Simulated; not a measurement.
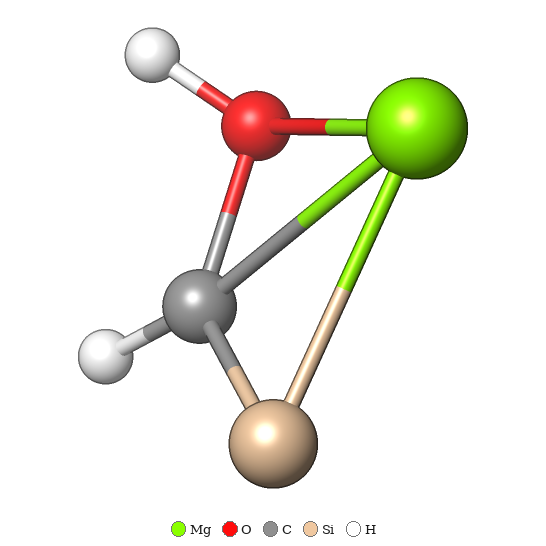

The computed structure is the end point of a PBE-D4/def2-SVP optimisation. No frequency run is at hand to confirm it as a minimum. Method: RKS PBE-D4/def2-SVP.

What is the dipole moment?

4.30 D.

The run behind this (6 atoms in its input) took 30 s (wall time) on 2 threads of Arm Neoverse V2. The host was shared, and the program was a development build.
